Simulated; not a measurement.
H$_{10}$CO$_{5}$: several calculations on one system

**1. Relaxation**

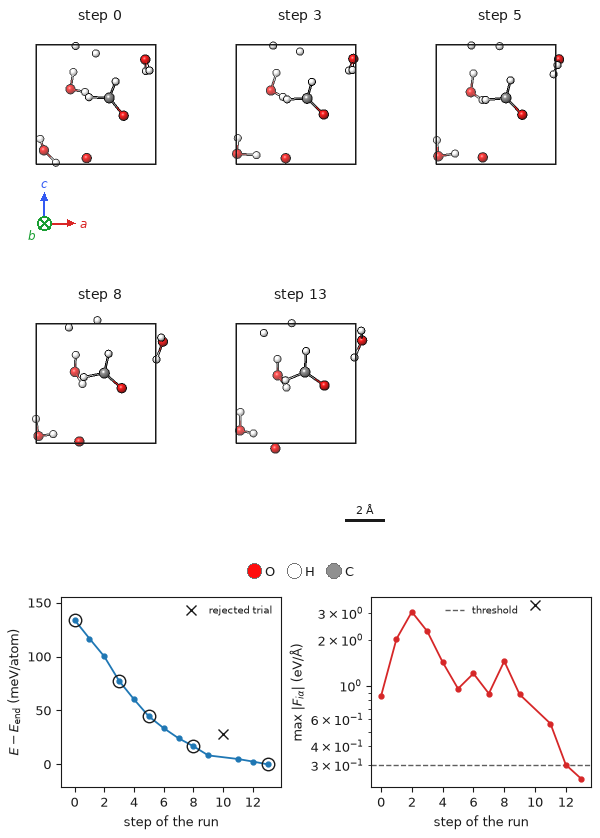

Frames of a relaxation of an amorphous cell of composition H$_{10}$CO$_{5}$, marked on the history of the run. A ball-and-stick model of the cell of the calculation, seen along the b axis.

The cell holds 4 H2O + 1 H2CO. The run prepares the start of a later molecular dynamics calculation, from a guessed geometry.

The calculation used DFT PBE-D3(BJ), scalar-relativistic, plane waves, PAW. Settings: plane-wave cutoff 420 eV; k-point mesh 1 × 1 × 1; occupations fermi dirac; smearing width 0.05 eV; no spin polarisation; atoms relaxed in a fixed cell; force threshold 0.3 eV/Å; at most 15 steps.

Describe the path.

Answer. An H atom moves most: 1.15 Å along [2 0 3]. Largest moves by element: H 1.15 Å, O 0.91 Å, C 0.34 Å. The lattice vectors keep their values. Among the contacts that change: H–O 0.969 → 1.007 Å, C–H 1.104 → 1.118 Å, H–O 0.969 → 0.977 Å. Among the angles between lasting bonds that change: H–O–H 104.0° → 106.7°. Over 12 accepted moves (13 points after the start) the energy falls by 134 meV per atom. Largest force component: 0.86 eV/Å at the start, 0.24 eV/Å at the end. The line search rejected the trial step at point 10 of the run, counted from 0. From step 0 to 3: an H atom moves most (0.51 Å), energy −56.7 meV per atom. From step 3 to 5: an H atom moves most (0.36 Å), energy −32.9 meV per atom. From step 5 to 8: an H atom moves most (0.54 Å), energy −27.7 meV per atom. From step 8 to 13: O and H atoms move most (0.43 Å), energy −16.8 meV per atom.

```csv
step,"E − E(0), meV/atom","largest force component, eV/Å",note
0,0.00,0.8555,
1,-17.30,2.0297,
2,-33.98,3.0608,
3,-56.67,2.2808,
4,-73.74,1.4289,
5,-89.61,0.9561,
6,-100.51,1.2038,
7,-109.91,0.8879,
8,-117.31,1.4501,
9,-125.82,0.8764,
10,-105.85,3.3748,rejected
11,-129.15,0.5635,
12,-131.52,0.3019,
13,-134.12,0.2443,
```

Limits of the set-up: the periodic images lie only 6.2 Å apart, so the values are limited by the cell's size.

**2. Dynamics**

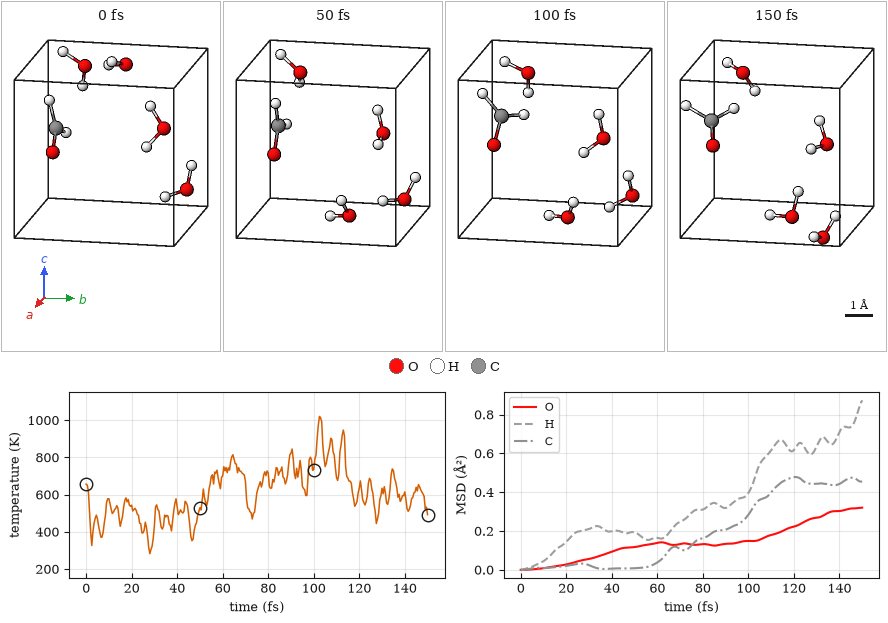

First-principles dynamics of a periodic cell with 4 H2O + 1 H2CO at 0.72 g/cm³, 150 fs long. Frames and the history of the run. Style: ball-and-stick. Shown: the simulation cell, slightly off an axis. Atoms that leave the cell re-enter on the other side.

Computed with an electronic-structure code, DFT PBE-D3(BJ), scalar-relativistic, plane waves, PAW. Run with plane-wave cutoff 420 eV; k-point mesh 1 × 1 × 1; Fermi-Dirac smearing 0.05 eV; Langevin thermostat (NVT); set temperature 700 K; time step 0.5 fs; friction 0.02 per fs.

The input:
```yaml
crystal:
  lattice:
    - [6.173631, 0.0, 0.0]
    - [0.0, 6.173631, 0.0]
    - [0.0, 0.0, 6.173631]
  atoms:
    - { symbol: O, position: [0.32658247, 0.55355767, 0.95515417] }
    - { symbol: H, position: [0.46387845, 0.49461824, 1.0040249] }
    - { symbol: H, position: [0.23038022, 0.42602566, 0.92183088] }
    - { symbol: O, position: [1.05285966, 0.23917458, 0.8594666] }
    - { symbol: H, position: [0.98941842, 0.21146323, 0.71711282] }
    - { symbol: H, position: [1.04559469, 0.10022507, 0.94124062] }
    - { symbol: O, position: [0.03107469, 0.87243317, 0.10588691] }
    - { symbol: H, position: [0.03435083, 0.90347703, 0.26042909] }
    - { symbol: H, position: [0.14282914, 0.76083436, 0.08217118] }
    - { symbol: O, position: [0.34572704, 0.79573749, 0.56759768] }
    - { symbol: H, position: [0.41992839, 0.7029609, 0.46455904] }
    - { symbol: H, position: [0.34393926, 0.71110319, 0.7036754] }
    - { symbol: O, position: [0.73813751, 0.18255466, 0.48310465] }
    - { symbol: C, position: [0.57492615, 0.16829749, 0.59425842] }
    - { symbol: H, position: [0.58381738, 0.12851966, 0.77074528] }
    - { symbol: H, position: [0.41027089, 0.19607871, 0.52614915] }
basis:
  ecutwfc: 420.0
kpoints:
  mp_grid: { grid: [1, 1, 1] }
hamiltonian:
  xc: pbe
  dispersion: d3bj
scf:
  occupations: { method: fermi_dirac, width: 0.05 }
  lower_state_search: "off"
md:
  timestep: 0.5
  n_steps: 300
  ensemble: nvt_langevin
  temperature: 700.0
  initial_velocities: maxwell_boltzmann
  seed: 789445
  friction: 0.02
```

Run as
```bash
dft run input.yaml --threads 1 --pin off --max-ram 3072MiB --backend cpu --events-out ev --progress --plain --runs-dir out
```

What do the frames and curves show?

Answer. Root-mean-square distances from the starting positions over the second half, with the common drift of all atoms taken out: H 0.74 Å, C 0.60 Å, O 0.45 Å. The heavy atoms stay within a fraction of a molecule's size of their starting places; so short a run doesn't tell a liquid from a solid. The mean temperature in the second half is 681 K (standard deviation 114 K). The potential energy in the second half lies on average 90.4 meV per atom above the first frame.

Limits of the set-up: the periodic images lie only 6.2 Å apart, so the values are limited by the cell's size.

**3. Energy conservation**

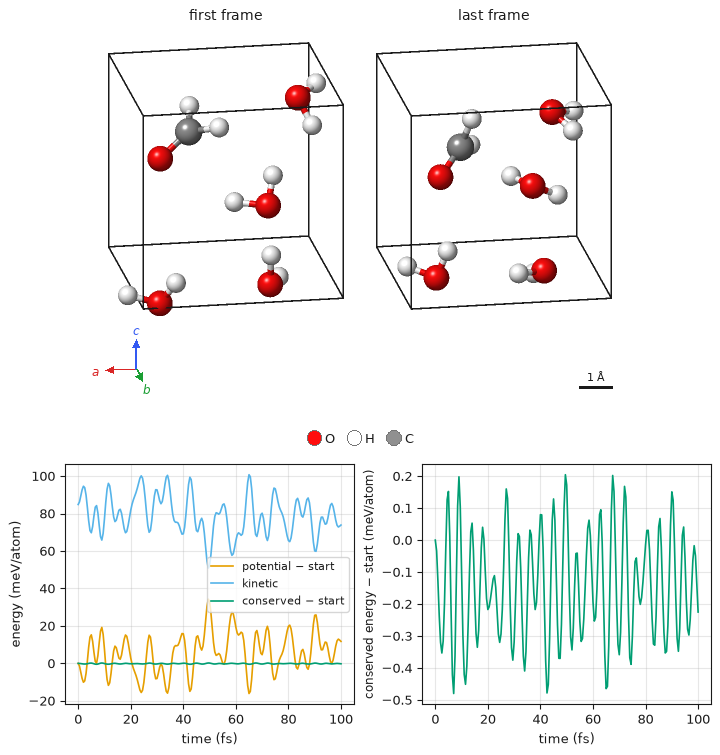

First-principles dynamics of a periodic cell with 4 H2O + 1 H2CO at 0.72 g/cm³, 100 fs long. It starts from the last geometry of an earlier run, with fresh velocities. Style: ball-and-stick. Shown: the simulation cell, from a free direction.

Theory: DFT PBE-D3(BJ), scalar-relativistic, plane waves, PAW. Run with plane-wave cutoff 420 eV; k-point mesh 1 × 1 × 1; Fermi-Dirac smearing 0.002 eV; Nosé-Hoover thermostat (NVT); set temperature 700 K; time step 0.5 fs; thermostat time 200.0 fs.

> Check the integration.

The conserved quantity stays between −0.48 and 0.2 meV per atom of its start. A straight-line fit has a slope that amounts to +0.027 meV per atom over 100 fs (under 0.1 % of the mean kinetic energy), and the ripple about it is 1.6 % of the kinetic energy's fluctuation. With a drift under 2 % and a ripple under 7 %, the integration is accurate. The mean temperature in the second half is 631 K (standard deviation 79 K). The potential energy in the second half lies on average 8.7 meV per atom above the first frame.

Limits of the set-up: the periodic images lie only 6.2 Å apart, so the values are limited by the cell's size.

Wall-clock times with 16 atoms in the input: PBE-D3(BJ) relaxation, 9.8 s; PBE-D3(BJ) dynamics run (2 runs), 99 s to 2.7 min each. They ran on one thread of AMD EPYC 9R45 (Zen 5). Each time covers all that its run computed. The hosts were shared, so the times are rough. The program was a development build.
